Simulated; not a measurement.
# Geometry relaxation of BSiH5 (charge +1) (part 1 of 2)

System: BSiH5, charge +1, multiplicity 2.
Method: r2SCAN/def2-SVP, UKS.

The geometry comes from this level: PBE0-D4/def2-TZVP. Figures and captions count atoms from 1; the log counts them from 0 in places.

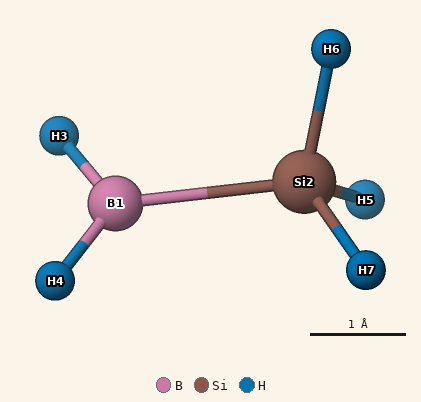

Figure 1. The starting structure (ball-and-stick view, seen at a tilt; atoms are numbered from 1 in the order of the input).

Key numbers

```tsv
quantity	value
outcome	converged
total energy	−316.779988 hartree
basis functions	57
largest force	0.008 eV/Å
⟨S²⟩	0.756
SCF solution under orbital rotations	stable
hardware	1 thread of Arm Neoverse V2, 112 GiB of memory available, shared host
wall time	2.1 min
peak memory	0.15 GiB
```

The input
```yaml
crystal:
  periodic: [false, false, false]
  atoms:
    - {symbol: B, position_ang: [-0.043200, -1.189000, 0.204300]}
    - {symbol: Si, position_ang: [0.089100, 0.785300, -0.148500]}
    - {symbol: H, position_ang: [-1.126000, -1.690600, 0.290100]}
    - {symbol: H, position_ang: [0.906400, -1.902500, 0.335400]}
    - {symbol: H, position_ang: [-0.616000, 1.093400, -1.427200]}
    - {symbol: H, position_ang: [-0.623600, 1.516700, 0.939600]}
    - {symbol: H, position_ang: [1.474500, 1.318800, -0.239500]}
basis:
  gaussian: {orbitals: def2-SVP}
total_charge: 1
magnetization: {spin_polarized: true, initial_magnetization: 1}
hamiltonian: {xc: {name: r2SCAN}}
relax: {}
```

Run as:
```bash
dft run in.yaml --threads 1 --pin off --max-ram 3480MiB --events-out events.jsonl --progress --plain --runs-dir runs
```

What the program printed
```
The last accepted step is kept in runs//last_step.txt (removed where the run ends without a failure and the disk answers)
Functional definition: r2SCAN
  name "r2SCAN"
  parameter k0 = 0.174
  parameter k1 = 0.065
  parameter a1 = 4.9479
  exchange = r2scan_x(k0 = k0, k1 = k1, a1 = a1)
  correlation = r2scan_c
640 factors; their error is unknown
mean field evaluation 1: about -8615.9784 eV, gradient 1.5e1 eV
mean field evaluation 2: about -8613.6440 eV, gradient 2.2e1 eV
mean field evaluation 4: about -8618.5442 eV, gradient 3.5e0 eV
mean field evaluation 8: about -8618.6842 eV, gradient 1.5e-1 eV
mean field evaluation 16: about -8618.6432 eV, gradient 6.2e-4 eV
mean field evaluation 32: about -8617.8762 eV, gradient 3.2e0 eV
mean field -8618.64315632 eV, -316.7292940685 hartree, gradient 4.3e-5 eV, S^2 0.754330; 4 other end points of the search recorded, 0 dependent functions left out
the calculation of the forces begins
reference -8618.64316720 eV, -316.7292944683 hartree; 12, 11 occupied and 45, 46 virtual orbitals, 640 factors
relax step   1: F+E_penalty+E_count = -8618.64315632 eV  Δ(F+E_penalty+E_count) = +0.000e0 eV  max|allowed force component| = 3.685e0 eV/Å  Δτ_max = 0.0000 Å  (90 SCF iters, accepted)
these checks for a lower state are left out or cut short: starts, cluster_reference, orbital_swaps, neighbouring_geometries, increment
640 factors; their error is unknown
mean field -8619.41435159 eV, -316.7576349722 hartree, gradient 1.7e-5 eV, S^2 0.754772; 0 other end points of the search recorded, 0 dependent functions left out
[... from here on the field's lines of each further geometry are left out, up to the last ...]
relax step   2: F+E_penalty+E_count = -8619.41435159 eV  Δ(F+E_penalty+E_count) = -7.712e-1 eV  max|allowed force component| = 1.862e0 eV/Å  Δτ_max = 0.1963 Å  (32 SCF iters, accepted)
relax step   3: F+E_penalty+E_count = -8619.54999708 eV  Δ(F+E_penalty+E_count) = -1.356e-1 eV  max|allowed force component| = 9.597e-1 eV/Å  Δτ_max = 0.1671 Å  (31 SCF iters, accepted)
relax step   4: F+E_penalty+E_count = -8619.58763352 eV  Δ(F+E_penalty+E_count) = -3.764e-2 eV  max|allowed force component| = 1.297e-1 eV/Å  Δτ_max = 0.0641 Å  (32 SCF iters, accepted)
relax step   5: F+E_penalty+E_count = -8619.58932549 eV  Δ(F+E_penalty+E_count) = -1.692e-3 eV  max|allowed force component| = 1.156e-1 eV/Å  Δτ_max = 0.0559 Å  (30 SCF iters, accepted)
relax step   6: F+E_penalty+E_count = -8619.59130919 eV  Δ(F+E_penalty+E_count) = -1.984e-3 eV  max|allowed force component| = 2.477e-2 eV/Å  Δτ_max = 0.0258 Å  (32 SCF iters, accepted)
relax step   7: F+E_penalty+E_count = -8619.59144916 eV  Δ(F+E_penalty+E_count) = -1.400e-4 eV  max|allowed force component| = 2.057e-2 eV/Å  Δτ_max = 0.0208 Å  (32 SCF iters, accepted)
relax step   8: F+E_penalty+E_count = -8619.59341250 eV  Δ(F+E_penalty+E_count) = -1.963e-3 eV  max|allowed force component| = 6.207e-2 eV/Å  Δτ_max = 0.0698 Å  (30 SCF iters, accepted)
relax step   9: F+E_penalty+E_count = -8619.59468732 eV  Δ(F+E_penalty+E_count) = -1.275e-3 eV  max|allowed force component| = 3.018e-2 eV/Å  Δτ_max = 0.0226 Å  (31 SCF iters, accepted)
relax step  10: F+E_penalty+E_count = -8619.58535768 eV  Δ(F+E_penalty+E_count) = +9.330e-3 eV  max|allowed force component| = 5.103e-1 eV/Å  Δτ_max = 0.1743 Å  (30 SCF iters, rejected (line search))
relax step  11: F+E_penalty+E_count = -8619.60018179 eV  Δ(F+E_penalty+E_count) = -5.494e-3 eV  max|allowed force component| = 1.306e-1 eV/Å  Δτ_max = 0.0872 Å  (30 SCF iters, accepted)
relax step  12: F+E_penalty+E_count = -8619.60589527 eV  Δ(F+E_penalty+E_count) = -5.713e-3 eV  max|allowed force component| = 2.903e-1 eV/Å  Δτ_max = 0.0979 Å  (30 SCF iters, accepted)
relax step  13: F+E_penalty+E_count = -8619.61620195 eV  Δ(F+E_penalty+E_count) = -1.031e-2 eV  max|allowed force component| = 5.795e-1 eV/Å  Δτ_max = 0.1455 Å  (30 SCF iters, accepted)
relax step  14: F+E_penalty+E_count = -8619.67847540 eV  Δ(F+E_penalty+E_count) = -6.227e-2 eV  max|allowed force component| = 5.127e-1 eV/Å  Δτ_max = 0.1998 Å  (30 SCF iters, accepted)
relax step  15: F+E_penalty+E_count = -8619.76322971 eV  Δ(F+E_penalty+E_count) = -8.475e-2 eV  max|allowed force component| = 4.644e-1 eV/Å  Δτ_max = 0.1951 Å  (32 SCF iters, accepted)
relax step  16: F+E_penalty+E_count = -8619.86164379 eV  Δ(F+E_penalty+E_count) = -9.841e-2 eV  max|allowed force component| = 4.423e-1 eV/Å  Δτ_max = 0.1110 Å  (30 SCF iters, accepted)
relax step  17: F+E_penalty+E_count = -8619.99601169 eV  Δ(F+E_penalty+E_count) = -1.344e-1 eV  max|allowed force component| = 3.950e-1 eV/Å  Δτ_max = 0.1970 Å  (31 SCF iters, accepted)
relax step  18: F+E_penalty+E_count = -8620.00565776 eV  Δ(F+E_penalty+E_count) = -9.646e-3 eV  max|allowed force component| = 1.453e-1 eV/Å  Δτ_max = 0.0700 Å  (30 SCF iters, accepted)
relax step  19: F+E_penalty+E_count = -8620.01067000 eV  Δ(F+E_penalty+E_count) = -5.012e-3 eV  max|allowed force component| = 9.015e-2 eV/Å  Δτ_max = 0.0370 Å  (32 SCF iters, accepted)
relax step  20: F+E_penalty+E_count = -8620.01117365 eV  Δ(F+E_penalty+E_count) = -5.037e-4 eV  max|allowed force component| = 8.498e-2 eV/Å  Δτ_max = 0.0097 Å  (33 SCF iters, accepted)
relax step  21: F+E_penalty+E_count = -8620.01154812 eV  Δ(F+E_penalty+E_count) = -3.745e-4 eV  max|allowed force component| = 2.110e-2 eV/Å  Δτ_max = 0.0050 Å  (26 SCF iters, accepted)
relax step  22: F+E_penalty+E_count = -8620.01158909 eV  Δ(F+E_penalty+E_count) = -4.097e-5 eV  max|allowed force component| = 3.345e-3 eV/Å  Δτ_max = 0.0016 Å  (27 SCF iters, accepted)
relax step  23: F+E_penalty+E_count = -8620.01169735 eV  Δ(F+E_penalty+E_count) = -1.083e-4 eV  max|allowed force component| = 9.354e-3 eV/Å  Δτ_max = 0.0241 Å  (31 SCF iters, accepted)
relax step  24: F+E_penalty+E_count = -8620.01171759 eV  Δ(F+E_penalty+E_count) = -2.024e-5 eV  max|allowed force component| = 3.497e-3 eV/Å  Δτ_max = 0.0018 Å  (25 SCF iters, accepted)
relax step  25: F+E_penalty+E_count = -8620.01175903 eV  Δ(F+E_penalty+E_count) = -4.144e-5 eV  max|allowed force component| = 8.403e-3 eV/Å  Δτ_max = 0.0058 Å  (25 SCF iters, accepted)
relax step  26: F+E_penalty+E_count = -8620.01194414 eV  Δ(F+E_penalty+E_count) = -1.851e-4 eV  max|allowed force component| = 2.594e-2 eV/Å  Δτ_max = 0.0254 Å  (31 SCF iters, accepted)
relax step  27: F+E_penalty+E_count = -8620.01227952 eV  Δ(F+E_penalty+E_count) = -3.354e-4 eV  max|allowed force component| = 3.122e-2 eV/Å  Δτ_max = 0.0276 Å  (32 SCF iters, accepted)
relax step  28: F+E_penalty+E_count = -8620.01306777 eV  Δ(F+E_penalty+E_count) = -7.882e-4 eV  max|allowed force component| = 3.916e-2 eV/Å  Δτ_max = 0.0450 Å  (31 SCF iters, accepted)
relax step  29: F+E_penalty+E_count = -8620.01443773 eV  Δ(F+E_penalty+E_count) = -1.370e-3 eV  max|allowed force component| = 5.231e-2 eV/Å  Δτ_max = 0.0599 Å  (30 SCF iters, accepted)
relax step  30: F+E_penalty+E_count = -8620.00189233 eV  Δ(F+E_penalty+E_count) = +1.255e-2 eV  max|allowed force component| = 5.667e-1 eV/Å  Δτ_max = 0.1963 Å  (32 SCF iters, rejected (line search))
relax step  31: F+E_penalty+E_count = -8620.01798956 eV  Δ(F+E_penalty+E_count) = -3.552e-3 eV  max|allowed force component| = 1.653e-1 eV/Å  Δτ_max = 0.0981 Å  (32 SCF iters, accepted)
relax step  32: F+E_penalty+E_count = -8620.02015293 eV  Δ(F+E_penalty+E_count) = -2.163e-3 eV  max|allowed force component| = 1.412e-1 eV/Å  Δτ_max = 0.0536 Å  (31 SCF iters, accepted)
relax step  33: F+E_penalty+E_count = -8620.02106594 eV  Δ(F+E_penalty+E_count) = -9.130e-4 eV  max|allowed force component| = 1.044e-1 eV/Å  Δτ_max = 0.0259 Å  (32 SCF iters, accepted)
relax step  34: F+E_penalty+E_count = -8620.02197275 eV  Δ(F+E_penalty+E_count) = -9.068e-4 eV  max|allowed force component| = 7.336e-2 eV/Å  Δτ_max = 0.0222 Å  (32 SCF iters, accepted)
relax step  35: F+E_penalty+E_count = -8620.02251072 eV  Δ(F+E_penalty+E_count) = -5.380e-4 eV  max|allowed force component| = 1.749e-2 eV/Å  Δτ_max = 0.0132 Å  (32 SCF iters, accepted)
the calculation of the forces begins
reference -8620.02259753 eV, -316.7799875980 hartree; 12, 11 occupied and 45, 46 virtual orbitals, 640 factors
relax step  36: F+E_penalty+E_count = -8620.02258688 eV  Δ(F+E_penalty+E_count) = -7.616e-5 eV  max|allowed force component| = 7.145e-3 eV/Å  Δτ_max = 0.0068 Å  (27 SCF iters, accepted)
640 factors; their error is unknown
mean field evaluation 288: about -8620.0225 eV, gradient 9.9e-2 eV
```

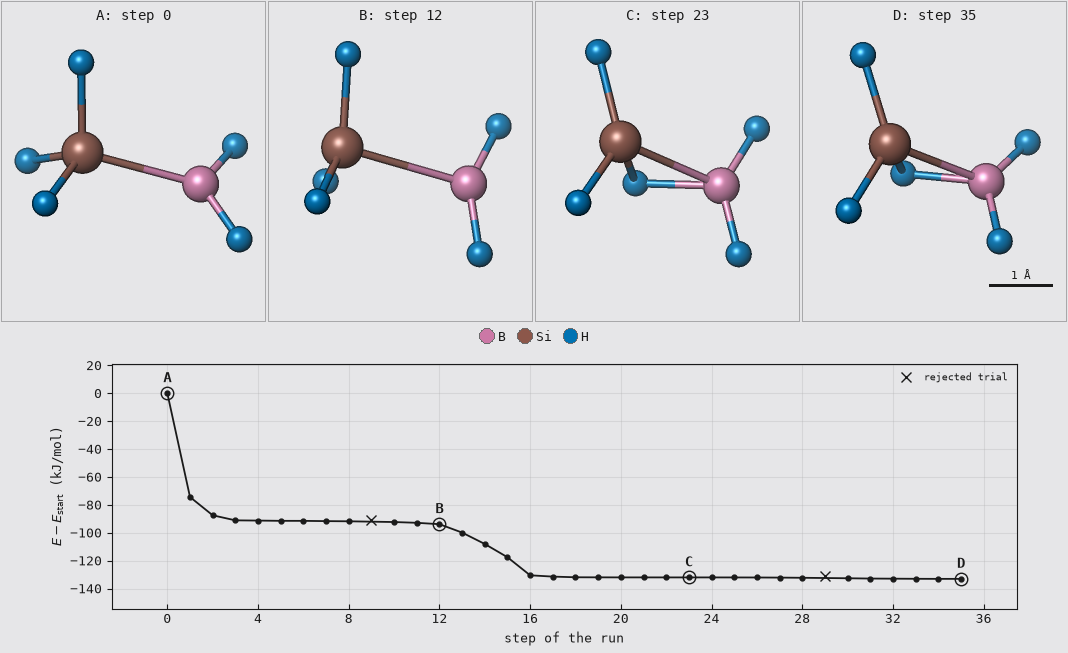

Figure 2. Frames of the relaxation (ball-and-stick view, seen at an oblique angle) above the curves, on which the letters mark them (the first geometry is step 0 here and step 1 in the log).

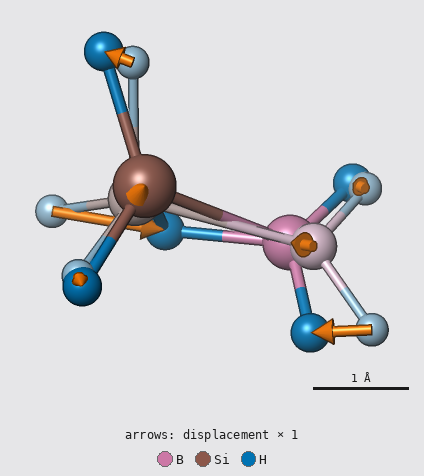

Figure 3. Start (faint) and end (solid) with the displacements as orange arrows, at true length (ball-and-stick view, seen at an oblique angle). The two geometries are laid on each other by the best rigid fit. The largest move after the best rigid fit is that of H6, 1.21 Å. By element the largest moves are H 1.21 Å, Si 0.44 Å, B 0.37 Å. Among the contacts that change: B1–H6 2.863 → 1.375 Å, Si2–H6 1.492 → 1.642 Å, B1–H4 1.195 → 1.211 Å, B1–Si2 2.010 → 2.025 Å. New bonds form: B1–H6 (2.86 → 1.38 Å). Among the angles that change: B1–Si2–H6 108.8° → 42.5°, Si2–B1–H4 123.6° → 90.9°, H3–B1–H4 117.5° → 134.3°. Over 35 geometry steps the energy falls by 133.1 kJ/mol. The largest force component goes from 3.7 to 0.0071 eV/Å. The line search rejected the trial steps at points 9, 29 (counted from 0) and went back. (Atoms are counted from 1 in the order of the input.)

```
mean field -8620.02258688 eV, -316.7799872069 hartree, gradient 1.5e-5 eV, S^2 0.755685; 1 other end points of the search recorded, 0 dependent functions left out
the calculation of the forces begins
reference -8620.02259753 eV, -316.7799875980 hartree; 12, 11 occupied and 45, 46 virtual orbitals, 640 factors
Total energy: -8620.02259753 eV, -316.7799875980 hartree
Atom 0 at    -0.235996    -0.960686     0.423194 Å, force    -0.007145    -0.001648     0.002702 eV/Å
Atom 1 at     0.274122     0.737956    -0.553892 Å, force     0.001933     0.001001    -0.004954 eV/Å
Atom 2 at    -1.251998    -1.583660     0.400166 Å, force     0.005446     0.001222    -0.000839 eV/Å
Atom 3 at     0.931347    -1.249755     0.568579 Å, force    -0.001811     0.002030    -0.000758 eV/Å
Atom 4 at    -0.716299     1.368316    -1.457717 Å, force    -0.000156    -0.000624     0.001298 eV/Å
Atom 5 at    -0.541634     0.323521     0.809204 Å, force     0.001207    -0.002094     0.001571 eV/Å
Atom 6 at     1.601658     1.296408    -0.235334 Å, force     0.000524     0.000112     0.000980 eV/Å
Dipole moment:     0.048104     0.151952    -0.013364 e Å
```

Trajectory as extended XYZ (Å, eV, eV/Å), 29 of the 36 frames kept, from step=1 to step=36
```
7
Properties=species:S:1:pos:R:3:forces:R:3 step=1 energy=-8618.64316
B    -0.0432   -1.1890    0.2043   -0.4197  -3.2716   0.5838
Si    0.0891    0.7853   -0.1485    0.4259   3.6847  -0.6596
H    -1.1260   -1.6906    0.2901   -0.8315   0.8947  -0.1630
H     0.9064   -1.9025    0.3354    1.0159   0.7177  -0.1247
H    -0.6160    1.0934   -1.4272   -0.2422  -0.7647  -0.2296
H    -0.6236    1.5167    0.9396   -0.2454  -0.6371   0.4805
H     1.4745    1.3188   -0.2395    0.2971  -0.6237   0.1127
7
Properties=species:S:1:pos:R:3:forces:R:3 step=2 energy=-8619.41435
B    -0.0590   -1.1855    0.2036   -0.3452  -1.8615   0.3321
Si    0.1023    0.8917   -0.1675    0.0424   1.5077  -0.2701
H    -1.2296   -1.5265    0.2604    0.3308   0.4726  -0.0834
H     1.0169   -1.7544    0.3093   -0.1778   0.5665  -0.1020
H    -0.6670    0.9226   -1.4831    0.2835  -0.1951   0.4787
H    -0.6752    1.3758    1.0509    0.2859  -0.3487  -0.3792
H     1.5729    1.2084   -0.2194   -0.4195  -0.1414   0.0239
7
Properties=species:S:1:pos:R:3:forces:R:3 step=3 energy=-8619.55000
B    -0.1410   -1.2471    0.2144    0.2187   0.3588  -0.0638
Si    0.1608    0.9403   -0.1761   -0.1119   0.1127  -0.0211
H    -1.2698   -1.5066    0.2567   -0.9597  -0.1469   0.0229
H     0.9455   -1.6767    0.2953    0.7933  -0.2230   0.0431
H    -0.6005    0.7986   -1.4587    0.0516   0.0231   0.1295
H    -0.6085    1.2507    1.0715    0.0522  -0.0232  -0.1287
H     1.5748    1.3729   -0.2489   -0.0443  -0.1016   0.0181
7
Properties=species:S:1:pos:R:3:forces:R:3 step=5 energy=-8619.58933
B    -0.1093   -1.2869    0.2219    0.0398   0.0551  -0.0105
Si    0.1281    0.9421   -0.1770   -0.0450   0.1156  -0.0213
H    -1.2814   -1.5178    0.2577    0.0092  -0.0198   0.0038
H     1.0221   -1.6829    0.2984   -0.0402  -0.0076   0.0019
H    -0.6311    0.8841   -1.4569    0.0265  -0.0425   0.0185
H    -0.6378    1.3280    1.0406    0.0264  -0.0465  -0.0018
H     1.5707    1.2656   -0.2304   -0.0166  -0.0543   0.0095
7
Properties=species:S:1:pos:R:3:forces:R:3 step=6 energy=-8619.59131
B    -0.1029   -1.2737    0.2185    0.0052  -0.0099   0.0104
Si    0.1191    0.9581   -0.1801    0.0080  -0.0248   0.0035
H    -1.2727   -1.5153    0.2570   -0.0074   0.0055  -0.0048
H     1.0222   -1.6822    0.3000   -0.0046   0.0127  -0.0053
H    -0.6337    0.8805   -1.4599   -0.0019   0.0025  -0.0055
H    -0.6396    1.3244    1.0452   -0.0010   0.0025   0.0039
H     1.5688    1.2402   -0.2264    0.0017   0.0116  -0.0021
```
